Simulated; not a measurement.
## CH6ClGe: molecular dynamics (part 1 of 5)

CH6ClGe, multiplicity 2, computed with UKS B3LYP-D4/def2-SVP.

It belongs to a series of runs on one base structure; here: dynamics from the highest image of the converged band. Figures and captions count atoms from 1; the log counts them from 0 in places.

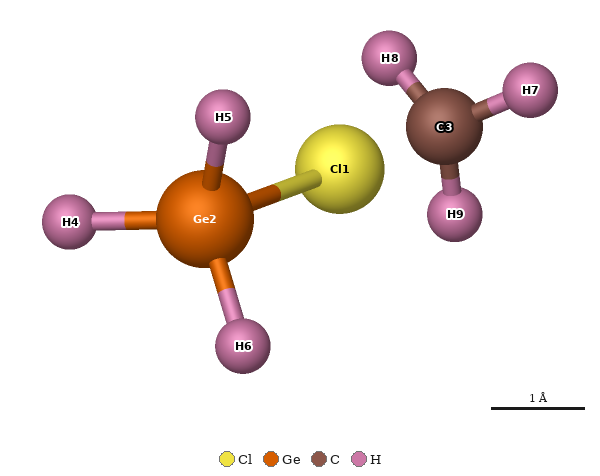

Fig. 1: The structure as given in the input (ball-and-stick view, seen at a tilt; atoms are numbered from 1 in the order of the input). Sticks mark near contacts.

**Input**
```yaml
crystal:
  periodic: [false, false, false]
  atoms:
    - { symbol: Cl, position_ang: [-0.250726, 0.032281, -0.146422] }
    - { symbol: Ge, position_ang: [2.022054, -0.377064, 0.908441] }
    - { symbol: C, position_ang: [-2.103218, 0.390011, -0.949856] }
    - { symbol: H, position_ang: [1.841669, -0.309404, 2.442314] }
    - { symbol: H, position_ang: [2.991445, 0.727254, 0.426792] }
    - { symbol: H, position_ang: [2.534325, -1.77311, 0.483181] }
    - { symbol: H, position_ang: [-1.892979, 0.721389, -1.970543] }
    - { symbol: H, position_ang: [-2.529762, 1.164172, -0.306019] }
    - { symbol: H, position_ang: [-2.612809, -0.575529, -0.887988] }
magnetization:
  spin_polarized: true
  initial_magnetization: 1
basis:
  gaussian: { orbitals: def2-SVP }
hamiltonian:
  xc: b3lyp
  dispersion: d4
md:
  timestep: 0.5
  n_steps: 200
  ensemble: nve
  temperature: 100.0
  initial_velocities: maxwell_boltzmann
  seed: 9748
```

Machine: 2 threads of Arm Neoverse V2, 24 GiB of memory available, shared host.

Command:
```bash
dft run input.yaml --threads 2 --pin off --max-ram 3072MiB --backend cpu --events-out ev --progress --plain --runs-dir out
```

**Output**
```
Engine: dft, aarch64-unknown-linux-gnu
Functional definition: B3LYP
  parameter a0 = 0.2
  parameter ax = 0.72
  parameter ac = 0.81
  exchange = (1 - a0 - ax)*slater_x + ax*b88_x + a0*exact_x
  correlation = (1 - ac)*vwn_rpa_c + ac*lyp_c
1011 factors; integrals over basis functions are off by at most 3.2e-4 eV
mean field evaluation 1: about -70159.2185 eV, gradient 3.0e1 eV
mean field evaluation 2: about -70152.5243 eV, gradient 4.3e1 eV
mean field evaluation 4: about -70163.6692 eV, gradient 1.8e0 eV
mean field evaluation 8: about -70163.7028 eV, gradient 2.1e-1 eV
mean field evaluation 16: about -70163.7032 eV, gradient 1.5e-4 eV
mean field -70163.70318170 eV, -2578.4685332612 hartree, gradient 3.6e-5 eV, S^2 0.760789; 0 other end points of the search recorded, 0 dependent functions left out
the calculation of the forces begins
reference -70163.70346335 eV, -2578.4685436118 hartree; 31, 30 occupied and 63, 64 virtual orbitals, 1011 factors
md step     0: t =     0.00 fs  T =   100.0 K  F+E_penalty+E_count = -70163.91973520 eV  E_kin = 0.090482 eV  conserved = -70163.82925320 eV  (30 SCF iters)
these checks for a lower state are left out or cut short: starts, cluster_reference, orbital_swaps, neighbouring_geometries, increment
1011 factors; integrals over basis functions are off by at most 3.3e-4 eV
mean field -70163.70195835 eV, -2578.4684883041 hartree, gradient 1.7e-5 eV, S^2 0.760771; 0 other end points of the search recorded, 0 dependent functions left out
the calculation of the forces begins
reference -70163.70223993 eV, -2578.4684986520 hartree; 31, 30 occupied and 63, 64 virtual orbitals, 1011 factors
md step     1: t =     0.50 fs  T =    98.7 K  F+E_penalty+E_count = -70163.91852645 eV  E_kin = 0.089295 eV  conserved = -70163.82923129 eV  (28 SCF iters)
[... from here on the SCF iterations and repeated set-up lines of each step are left out, up to the last step ...]
md step     2: t =     1.00 fs  T =    94.7 K  F+E_penalty+E_count = -70163.91490306 eV  E_kin = 0.085725 eV  conserved = -70163.82917794 eV  (27 SCF iters)
md step     3: t =     1.50 fs  T =    89.1 K  F+E_penalty+E_count = -70163.90968968 eV  E_kin = 0.080580 eV  conserved = -70163.82910948 eV  (28 SCF iters)
md step     4: t =     2.00 fs  T =    82.8 K  F+E_penalty+E_count = -70163.90395569 eV  E_kin = 0.074912 eV  conserved = -70163.82904414 eV  (28 SCF iters)
md step     5: t =     2.50 fs  T =    77.1 K  F+E_penalty+E_count = -70163.89872742 eV  E_kin = 0.069730 eV  conserved = -70163.82899736 eV  (28 SCF iters)
md step     6: t =     3.00 fs  T =    72.7 K  F+E_penalty+E_count = -70163.89473969 eV  E_kin = 0.065760 eV  conserved = -70163.82897934 eV  (28 SCF iters)
md step     7: t =     3.50 fs  T =    69.9 K  F+E_penalty+E_count = -70163.89227545 eV  E_kin = 0.063283 eV  conserved = -70163.82899269 eV  (27 SCF iters)
md step     8: t =     4.00 fs  T =    68.6 K  F+E_penalty+E_count = -70163.89112475 eV  E_kin = 0.062093 eV  conserved = -70163.82903206 eV  (27 SCF iters)
md step     9: t =     4.50 fs  T =    68.1 K  F+E_penalty+E_count = -70163.89067265 eV  E_kin = 0.061588 eV  conserved = -70163.82908468 eV  (28 SCF iters)
md step    10: t =     5.00 fs  T =    67.4 K  F+E_penalty+E_count = -70163.89010278 eV  E_kin = 0.060970 eV  conserved = -70163.82913312 eV  (28 SCF iters)
md step    11: t =     5.50 fs  T =    65.8 K  F+E_penalty+E_count = -70163.88867192 eV  E_kin = 0.059512 eV  conserved = -70163.82916006 eV  (28 SCF iters)
md step    12: t =     6.00 fs  T =    62.8 K  F+E_penalty+E_count = -70163.88597784 eV  E_kin = 0.056823 eV  conserved = -70163.82915461 eV  (28 SCF iters)
md step    13: t =     6.50 fs  T =    58.6 K  F+E_penalty+E_count = -70163.88212234 eV  E_kin = 0.053005 eV  conserved = -70163.82911783 eV  (28 SCF iters)
md step    14: t =     7.00 fs  T =    53.7 K  F+E_penalty+E_count = -70163.87768801 eV  E_kin = 0.048624 eV  conserved = -70163.82906408 eV  (28 SCF iters)
md step    15: t =     7.50 fs  T =    49.2 K  F+E_penalty+E_count = -70163.87351260 eV  E_kin = 0.044497 eV  conserved = -70163.82901582 eV  (28 SCF iters)
md step    16: t =     8.00 fs  T =    45.7 K  F+E_penalty+E_count = -70163.87034303 eV  E_kin = 0.041350 eV  conserved = -70163.82899323 eV  (29 SCF iters)
md step    17: t =     8.50 fs  T =    43.7 K  F+E_penalty+E_count = -70163.86852682 eV  E_kin = 0.039522 eV  conserved = -70163.82900443 eV  (28 SCF iters)
md step    18: t =     9.00 fs  T =    42.9 K  F+E_penalty+E_count = -70163.86789163 eV  E_kin = 0.038851 eV  conserved = -70163.82904082 eV  (28 SCF iters)
md step    19: t =     9.50 fs  T =    42.9 K  F+E_penalty+E_count = -70163.86787101 eV  E_kin = 0.038788 eV  conserved = -70163.82908338 eV  (28 SCF iters)
md step    20: t =    10.00 fs  T =    42.8 K  F+E_penalty+E_count = -70163.86779690 eV  E_kin = 0.038685 eV  conserved = -70163.82911207 eV  (29 SCF iters)
md step    21: t =    10.50 fs  T =    42.1 K  F+E_penalty+E_count = -70163.86720972 eV  E_kin = 0.038095 eV  conserved = -70163.82911489 eV  (31 SCF iters)
md step    22: t =    11.00 fs  T =    40.8 K  F+E_penalty+E_count = -70163.86604847 eV  E_kin = 0.036957 eV  conserved = -70163.82909153 eV  (28 SCF iters)
md step    23: t =    11.50 fs  T =    39.4 K  F+E_penalty+E_count = -70163.86466306 eV  E_kin = 0.035612 eV  conserved = -70163.82905115 eV  (28 SCF iters)
md step    24: t =    12.00 fs  T =    38.3 K  F+E_penalty+E_count = -70163.86367541 eV  E_kin = 0.034668 eV  conserved = -70163.82900780 eV  (28 SCF iters)
md step    25: t =    12.50 fs  T =    38.4 K  F+E_penalty+E_count = -70163.86376026 eV  E_kin = 0.034785 eV  conserved = -70163.82897554 eV  (29 SCF iters)
md step    26: t =    13.00 fs  T =    40.3 K  F+E_penalty+E_count = -70163.86542220 eV  E_kin = 0.036457 eV  conserved = -70163.82896493 eV  (28 SCF iters)
md step    27: t =    13.50 fs  T =    44.0 K  F+E_penalty+E_count = -70163.86882689 eV  E_kin = 0.039846 eV  conserved = -70163.82898088 eV  (28 SCF iters)
md step    28: t =    14.00 fs  T =    49.4 K  F+E_penalty+E_count = -70163.87372151 eV  E_kin = 0.044700 eV  conserved = -70163.82902186 eV  (27 SCF iters)
md step    29: t =    14.50 fs  T =    55.7 K  F+E_penalty+E_count = -70163.87946005 eV  E_kin = 0.050380 eV  conserved = -70163.82907983 eV  (28 SCF iters)
md step    30: t =    15.00 fs  T =    61.9 K  F+E_penalty+E_count = -70163.88513293 eV  E_kin = 0.055992 eV  conserved = -70163.82914117 eV  (29 SCF iters)
md step    31: t =    15.50 fs  T =    67.0 K  F+E_penalty+E_count = -70163.88978292 eV  E_kin = 0.060593 eV  conserved = -70163.82918991 eV  (28 SCF iters)
md step    32: t =    16.00 fs  T =    70.1 K  F+E_penalty+E_count = -70163.89266165 eV  E_kin = 0.063451 eV  conserved = -70163.82921088 eV  (28 SCF iters)
md step    33: t =    16.50 fs  T =    71.0 K  F+E_penalty+E_count = -70163.89346099 eV  E_kin = 0.064265 eV  conserved = -70163.82919608 eV  (28 SCF iters)
md step    34: t =    17.00 fs  T =    69.9 K  F+E_penalty+E_count = -70163.89243239 eV  E_kin = 0.063284 eV  conserved = -70163.82914884 eV  (28 SCF iters)
md step    35: t =    17.50 fs  T =    67.7 K  F+E_penalty+E_count = -70163.89032869 eV  E_kin = 0.061244 eV  conserved = -70163.82908462 eV  (28 SCF iters)
md step    36: t =    18.00 fs  T =    65.4 K  F+E_penalty+E_count = -70163.88816015 eV  E_kin = 0.059134 eV  conserved = -70163.82902611 eV  (28 SCF iters)
md step    37: t =    18.50 fs  T =    63.9 K  F+E_penalty+E_count = -70163.88684252 eV  E_kin = 0.057849 eV  conserved = -70163.82899402 eV  (28 SCF iters)
md step    38: t =    19.00 fs  T =    64.0 K  F+E_penalty+E_count = -70163.88687880 eV  E_kin = 0.057881 eV  conserved = -70163.82899786 eV  (28 SCF iters)
md step    39: t =    19.50 fs  T =    65.4 K  F+E_penalty+E_count = -70163.88821210 eV  E_kin = 0.059180 eV  conserved = -70163.82903249 eV  (28 SCF iters)
md step    40: t =    20.00 fs  T =    67.7 K  F+E_penalty+E_count = -70163.89030296 eV  E_kin = 0.061221 eV  conserved = -70163.82908189 eV  (28 SCF iters)
md step    41: t =    20.50 fs  T =    69.9 K  F+E_penalty+E_count = -70163.89237451 eV  E_kin = 0.063247 eV  conserved = -70163.82912743 eV  (28 SCF iters)
md step    42: t =    21.00 fs  T =    71.3 K  F+E_penalty+E_count = -70163.89370152 eV  E_kin = 0.064546 eV  conserved = -70163.82915554 eV  (28 SCF iters)
md step    43: t =    21.50 fs  T =    71.5 K  F+E_penalty+E_count = -70163.89382630 eV  E_kin = 0.064665 eV  conserved = -70163.82916098 eV  (28 SCF iters)
md step    44: t =    22.00 fs  T =    70.2 K  F+E_penalty+E_count = -70163.89264556 eV  E_kin = 0.063499 eV  conserved = -70163.82914642 eV  (31 SCF iters)
md step    45: t =    22.50 fs  T =    67.7 K  F+E_penalty+E_count = -70163.89037388 eV  E_kin = 0.061255 eV  conserved = -70163.82911934 eV  (28 SCF iters)
md step    46: t =    23.00 fs  T =    64.5 K  F+E_penalty+E_count = -70163.88742770 eV  E_kin = 0.058339 eV  conserved = -70163.82908901 eV  (28 SCF iters)
md step    47: t =    23.50 fs  T =    61.0 K  F+E_penalty+E_count = -70163.88427849 eV  E_kin = 0.055214 eV  conserved = -70163.82906399 eV  (29 SCF iters)
md step    48: t =    24.00 fs  T =    57.8 K  F+E_penalty+E_count = -70163.88131568 eV  E_kin = 0.052265 eV  conserved = -70163.82905041 eV  (28 SCF iters)
md step    49: t =    24.50 fs  T =    54.9 K  F+E_penalty+E_count = -70163.87874882 eV  E_kin = 0.049698 eV  conserved = -70163.82905107 eV  (28 SCF iters)
md step    50: t =    25.00 fs  T =    52.5 K  F+E_penalty+E_count = -70163.87656783 eV  E_kin = 0.047504 eV  conserved = -70163.82906367 eV  (28 SCF iters)
md step    51: t =    25.50 fs  T =    50.3 K  F+E_penalty+E_count = -70163.87457710 eV  E_kin = 0.045495 eV  conserved = -70163.82908199 eV  (28 SCF iters)
md step    52: t =    26.00 fs  T =    48.0 K  F+E_penalty+E_count = -70163.87249739 eV  E_kin = 0.043401 eV  conserved = -70163.82909656 eV  (28 SCF iters)
md step    53: t =    26.50 fs  T =    45.3 K  F+E_penalty+E_count = -70163.87011521 eV  E_kin = 0.041017 eV  conserved = -70163.82909777 eV  (28 SCF iters)
md step    54: t =    27.00 fs  T =    42.4 K  F+E_penalty+E_count = -70163.86743015 eV  E_kin = 0.038350 eV  conserved = -70163.82908008 eV  (28 SCF iters)
md step    55: t =    27.50 fs  T =    39.4 K  F+E_penalty+E_count = -70163.86473606 eV  E_kin = 0.035690 eV  conserved = -70163.82904573 eV  (28 SCF iters)
md step    56: t =    28.00 fs  T =    37.1 K  F+E_penalty+E_count = -70163.86258133 eV  E_kin = 0.033576 eV  conserved = -70163.82900546 eV  (29 SCF iters)
md step    57: t =    28.50 fs  T =    36.1 K  F+E_penalty+E_count = -70163.86159899 eV  E_kin = 0.032624 eV  conserved = -70163.82897503 eV  (27 SCF iters)
md step    58: t =    29.00 fs  T =    36.8 K  F+E_penalty+E_count = -70163.86226362 eV  E_kin = 0.033296 eV  conserved = -70163.82896806 eV  (27 SCF iters)
md step    59: t =    29.50 fs  T =    39.4 K  F+E_penalty+E_count = -70163.86468336 eV  E_kin = 0.035694 eV  conserved = -70163.82898913 eV  (28 SCF iters)
md step    60: t =    30.00 fs  T =    43.7 K  F+E_penalty+E_count = -70163.86852970 eV  E_kin = 0.039498 eV  conserved = -70163.82903163 eV  (28 SCF iters)
md step    61: t =    30.50 fs  T =    48.7 K  F+E_penalty+E_count = -70163.87313960 eV  E_kin = 0.044059 eV  conserved = -70163.82908099 eV  (29 SCF iters)
md step    62: t =    31.00 fs  T =    53.7 K  F+E_penalty+E_count = -70163.87773891 eV  E_kin = 0.048617 eV  conserved = -70163.82912146 eV  (28 SCF iters)
md step    63: t =    31.50 fs  T =    58.1 K  F+E_penalty+E_count = -70163.88168494 eV  E_kin = 0.052542 eV  conserved = -70163.82914278 eV  (27 SCF iters)
md step    64: t =    32.00 fs  T =    61.3 K  F+E_penalty+E_count = -70163.88463463 eV  E_kin = 0.055493 eV  conserved = -70163.82914139 eV  (28 SCF iters)
md step    65: t =    32.50 fs  T =    63.5 K  F+E_penalty+E_count = -70163.88660195 eV  E_kin = 0.057481 eV  conserved = -70163.82912050 eV  (28 SCF iters)
md step    66: t =    33.00 fs  T =    65.0 K  F+E_penalty+E_count = -70163.88791160 eV  E_kin = 0.058824 eV  conserved = -70163.82908723 eV  (28 SCF iters)
md step    67: t =    33.50 fs  T =    66.4 K  F+E_penalty+E_count = -70163.88908665 eV  E_kin = 0.060036 eV  conserved = -70163.82905090 eV  (30 SCF iters)
md step    68: t =    34.00 fs  T =    68.2 K  F+E_penalty+E_count = -70163.89070381 eV  E_kin = 0.061684 eV  conserved = -70163.82901997 eV  (28 SCF iters)
md step    69: t =    34.50 fs  T =    71.0 K  F+E_penalty+E_count = -70163.89325065 eV  E_kin = 0.064248 eV  conserved = -70163.82900240 eV  (28 SCF iters)
md step    70: t =    35.00 fs  T =    75.2 K  F+E_penalty+E_count = -70163.89700318 eV  E_kin = 0.068000 eV  conserved = -70163.82900286 eV  (27 SCF iters)
md step    71: t =    35.50 fs  T =    80.6 K  F+E_penalty+E_count = -70163.90195275 eV  E_kin = 0.072931 eV  conserved = -70163.82902187 eV  (28 SCF iters)
md step    72: t =    36.00 fs  T =    87.0 K  F+E_penalty+E_count = -70163.90780086 eV  E_kin = 0.078746 eV  conserved = -70163.82905491 eV  (27 SCF iters)
md step    73: t =    36.50 fs  T =    93.9 K  F+E_penalty+E_count = -70163.91403214 eV  E_kin = 0.084939 eV  conserved = -70163.82909324 eV  (27 SCF iters)
md step    74: t =    37.00 fs  T =   100.5 K  F+E_penalty+E_count = -70163.92005207 eV  E_kin = 0.090926 eV  conserved = -70163.82912628 eV  (27 SCF iters)
md step    75: t =    37.50 fs  T =   106.3 K  F+E_penalty+E_count = -70163.92535012 eV  E_kin = 0.096205 eV  conserved = -70163.82914549 eV  (27 SCF iters)
md step    76: t =    38.00 fs  T =   111.1 K  F+E_penalty+E_count = -70163.92962995 eV  E_kin = 0.100482 eV  conserved = -70163.82914781 eV  (27 SCF iters)
md step    77: t =    38.50 fs  T =   114.6 K  F+E_penalty+E_count = -70163.93285419 eV  E_kin = 0.103717 eV  conserved = -70163.82913710 eV  (27 SCF iters)
md step    78: t =    39.00 fs  T =   117.2 K  F+E_penalty+E_count = -70163.93518519 eV  E_kin = 0.106063 eV  conserved = -70163.82912193 eV  (27 SCF iters)
md step    79: t =    39.50 fs  T =   119.1 K  F+E_penalty+E_count = -70163.93685492 eV  E_kin = 0.107744 eV  conserved = -70163.82911083 eV  (27 SCF iters)
md step    80: t =    40.00 fs  T =   120.4 K  F+E_penalty+E_count = -70163.93803495 eV  E_kin = 0.108927 eV  conserved = -70163.82910780 eV  (27 SCF iters)
md step    81: t =    40.50 fs  T =   121.2 K  F+E_penalty+E_count = -70163.93877416 eV  E_kin = 0.109663 eV  conserved = -70163.82911126 eV  (28 SCF iters)
md step    82: t =    41.00 fs  T =   121.5 K  F+E_penalty+E_count = -70163.93902465 eV  E_kin = 0.109909 eV  conserved = -70163.82911530 eV  (29 SCF iters)
md step    83: t =    41.50 fs  T =   121.1 K  F+E_penalty+E_count = -70163.93872631 eV  E_kin = 0.109612 eV  conserved = -70163.82911470 eV  (28 SCF iters)
md step    84: t =    42.00 fs  T =   120.2 K  F+E_penalty+E_count = -70163.93788805 eV  E_kin = 0.108781 eV  conserved = -70163.82910721 eV  (27 SCF iters)
md step    85: t =    42.50 fs  T =   118.8 K  F+E_penalty+E_count = -70163.93662556 eV  E_kin = 0.107532 eV  conserved = -70163.82909380 eV  (26 SCF iters)
md step    86: t =    43.00 fs  T =   117.2 K  F+E_penalty+E_count = -70163.93514861 eV  E_kin = 0.106071 eV  conserved = -70163.82907733 eV  (28 SCF iters)
md step    87: t =    43.50 fs  T =   115.7 K  F+E_penalty+E_count = -70163.93371827 eV  E_kin = 0.104657 eV  conserved = -70163.82906082 eV  (28 SCF iters)
md step    88: t =    44.00 fs  T =   114.4 K  F+E_penalty+E_count = -70163.93259759 eV  E_kin = 0.103550 eV  conserved = -70163.82904712 eV  (28 SCF iters)
md step    89: t =    44.50 fs  T =   113.8 K  F+E_penalty+E_count = -70163.93200614 eV  E_kin = 0.102968 eV  conserved = -70163.82903852 eV  (29 SCF iters)
md step    90: t =    45.00 fs  T =   113.9 K  F+E_penalty+E_count = -70163.93208069 eV  E_kin = 0.103043 eV  conserved = -70163.82903720 eV  (27 SCF iters)
md step    91: t =    45.50 fs  T =   114.7 K  F+E_penalty+E_count = -70163.93284111 eV  E_kin = 0.103797 eV  conserved = -70163.82904460 eV  (27 SCF iters)
md step    92: t =    46.00 fs  T =   116.2 K  F+E_penalty+E_count = -70163.93417000 eV  E_kin = 0.105110 eV  conserved = -70163.82906035 eV  (27 SCF iters)
md step    93: t =    46.50 fs  T =   118.0 K  F+E_penalty+E_count = -70163.93582035 eV  E_kin = 0.106739 eV  conserved = -70163.82908166 eV  (28 SCF iters)
md step    94: t =    47.00 fs  T =   119.8 K  F+E_penalty+E_count = -70163.93746227 eV  E_kin = 0.108359 eV  conserved = -70163.82910315 eV  (28 SCF iters)
md step    95: t =    47.50 fs  T =   121.2 K  F+E_penalty+E_count = -70163.93876802 eV  E_kin = 0.109650 eV  conserved = -70163.82911818 eV  (28 SCF iters)
md step    96: t =    48.00 fs  T =   122.0 K  F+E_penalty+E_count = -70163.93951455 eV  E_kin = 0.110393 eV  conserved = -70163.82912125 eV  (28 SCF iters)
md step    97: t =    48.50 fs  T =   122.2 K  F+E_penalty+E_count = -70163.93966755 eV  E_kin = 0.110557 eV  conserved = -70163.82911023 eV  (27 SCF iters)
md step    98: t =    49.00 fs  T =   121.9 K  F+E_penalty+E_count = -70163.93941101 eV  E_kin = 0.110323 eV  conserved = -70163.82908787 eV  (28 SCF iters)
md step    99: t =    49.50 fs  T =   121.6 K  F+E_penalty+E_count = -70163.93910405 eV  E_kin = 0.110043 eV  conserved = -70163.82906059 eV  (28 SCF iters)
md step   100: t =    50.00 fs  T =   121.7 K  F+E_penalty+E_count = -70163.93918124 eV  E_kin = 0.110145 eV  conserved = -70163.82903586 eV  (28 SCF iters)
md step   101: t =    50.50 fs  T =   122.7 K  F+E_penalty+E_count = -70163.94003801 eV  E_kin = 0.111019 eV  conserved = -70163.82901904 eV  (28 SCF iters)
md step   102: t =    51.00 fs  T =   124.8 K  F+E_penalty+E_count = -70163.94194665 eV  E_kin = 0.112935 eV  conserved = -70163.82901169 eV  (27 SCF iters)
md step   103: t =    51.50 fs  T =   128.2 K  F+E_penalty+E_count = -70163.94502514 eV  E_kin = 0.116012 eV  conserved = -70163.82901360 eV  (27 SCF iters)
md step   104: t =    52.00 fs  T =   132.9 K  F+E_penalty+E_count = -70163.94924327 eV  E_kin = 0.120220 eV  conserved = -70163.82902325 eV  (27 SCF iters)
md step   105: t =    52.50 fs  T =   138.6 K  F+E_penalty+E_count = -70163.95444401 eV  E_kin = 0.125404 eV  conserved = -70163.82903962 eV  (27 SCF iters)
md step   106: t =    53.00 fs  T =   145.1 K  F+E_penalty+E_count = -70163.96036185 eV  E_kin = 0.131300 eV  conserved = -70163.82906148 eV  (26 SCF iters)
md step   107: t =    53.50 fs  T =   152.0 K  F+E_penalty+E_count = -70163.96664515 eV  E_kin = 0.137559 eV  conserved = -70163.82908629 eV  (26 SCF iters)
md step   108: t =    54.00 fs  T =   158.9 K  F+E_penalty+E_count = -70163.97289779 eV  E_kin = 0.143788 eV  conserved = -70163.82910990 eV  (26 SCF iters)
md step   109: t =    54.50 fs  T =   165.4 K  F+E_penalty+E_count = -70163.97874421 eV  E_kin = 0.149616 eV  conserved = -70163.82912774 eV  (26 SCF iters)
md step   110: t =    55.00 fs  T =   171.0 K  F+E_penalty+E_count = -70163.98390052 eV  E_kin = 0.154764 eV  conserved = -70163.82913630 eV  (27 SCF iters)
```

Time and hardware: the B3LYP-D4/def2-SVP dynamics run behind this (9 atoms in its input) took 10 min of wall time on 2 threads of Arm Neoverse V2. The machine was shared, and the program was a development build.
